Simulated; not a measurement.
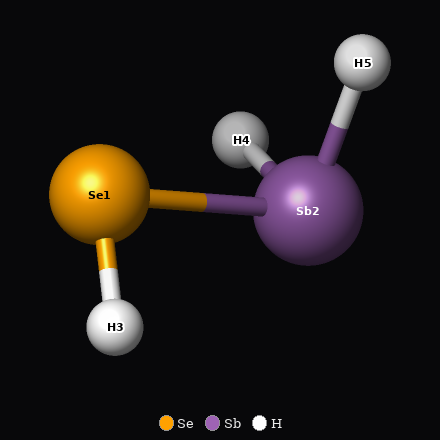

The system is H₃SbSe (SMILES [SeH][SbH2]) with the probe H2O; the picture shows it without the atoms that are moved over the map. The probe is moved over a plane parallel to the molecule's main plane, 3.44 Å above it. The first coordinate is: x of the probe's O atom; the second: y of the probe's O atom. Nothing is relaxed (molecule and probe rigid, the probe upright with O nearest the plane). Grid: 13 × 9 points. Energies: kcal/mol, counted from molecule and probe far apart, each relaxed in its own basis (no counterpoise correction). These are results of RKS PBE-D4/def2-SVPD, not measurements.

Range: x of the probe's O atom from −3.78 to 3.78 Å; y of the probe's O atom from −2.52 to 2.52 Å.

What will the energy surface look like?

Answer. The lowest grid point is at x of the probe's O atom = 3.15 Å, y of the probe's O atom = 0.00 Å, −2.40 kcal/mol from molecule and probe far apart, each relaxed in its own basis (no counterpoise correction). The bottom of the well lies between grid points, at about x of the probe's O atom = 2.82 Å, y of the probe's O atom = 0.00 Å, about 0.2 kcal/mol lower on the interpolated surface. A higher local minimum lies near x of the probe's O atom = −1.89 Å, y of the probe's O atom = 0.00 Å (0.07 kcal/mol above the lowest at that grid point). The highest grid point, x of the probe's O atom = 0.63 Å, y of the probe's O atom = 0.00 Å, lies 10.29 kcal/mol above the lowest. On the interpolated surface the easiest way out of the lowest well to the well at x of the probe's O atom = −1.89 Å, y of the probe's O atom = 0.00 Å passes a barrier of about 1.1 kcal/mol, counted from the interpolated bottom of the well. Fitted over the points near the minimum, the curvatures are about 0.023 and 0.17 eV/Å² along the soft and the stiff direction.

```tsv
y of the probe's O atom ↓, x of the probe's O atom →	−3.78	−3.15	−2.52	−1.89	−1.26	−0.63	0.00	0.63	1.26	1.89	2.52	3.15	3.78
2.52	−0.29	−0.46	−0.65	−0.89	−1.15	−1.36	−1.46	−1.49	−1.55	−1.54	−1.36	−1.04	−0.69
1.89	−0.51	−0.78	−1.07	−1.37	−1.58	−1.53	−1.16	−0.92	−1.27	−1.76	−1.84	−1.49	−1.01
1.26	−0.76	−1.14	−1.53	−1.84	−1.84	−1.06	0.60	1.59	0.45	−1.40	−2.19	−1.94	−1.33
0.63	−0.96	−1.43	−1.89	−2.20	−1.90	−0.05	3.53	5.68	3.29	−0.56	−2.34	−2.27	−1.58
0.00	−1.05	−1.54	−2.03	−2.33	−1.88	0.50	5.12	7.89	4.82	−0.08	−2.37	−2.40	−1.68
−0.63	−0.96	−1.43	−1.90	−2.20	−1.90	−0.05	3.54	5.68	3.29	−0.56	−2.34	−2.27	−1.58
−1.26	−0.76	−1.14	−1.53	−1.84	−1.85	−1.06	0.61	1.60	0.45	−1.40	−2.19	−1.94	−1.33
−1.89	−0.51	−0.78	−1.07	−1.37	−1.58	−1.53	−1.16	−0.92	−1.26	−1.76	−1.84	−1.49	−1.01
−2.52	−0.29	−0.46	−0.65	−0.89	−1.15	−1.36	−1.46	−1.49	−1.55	−1.54	−1.36	−1.04	−0.70
```

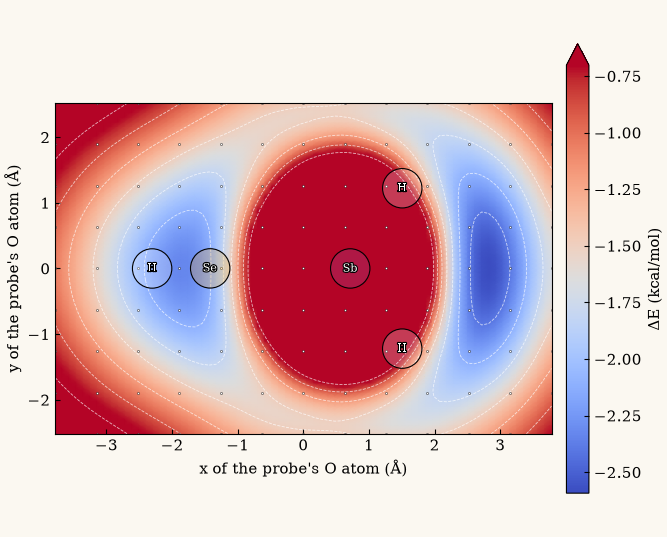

In the figure: a smooth colour map with a few white contour lines, dots at the grid points, labelled circles for the molecule's atoms, projected on the plane, one colour for all values above the top of the scale. Between grid points the surface is interpolated.

Each point was launched as `dft run input.yaml --threads 1 --pin off --max-ram 2560MiB --backend cpu --events-out ev --progress --plain --runs-dir out`. Time for the 117 points that were run: 10 min on 1 thread of Arm Neoverse V2, with other jobs on the host.
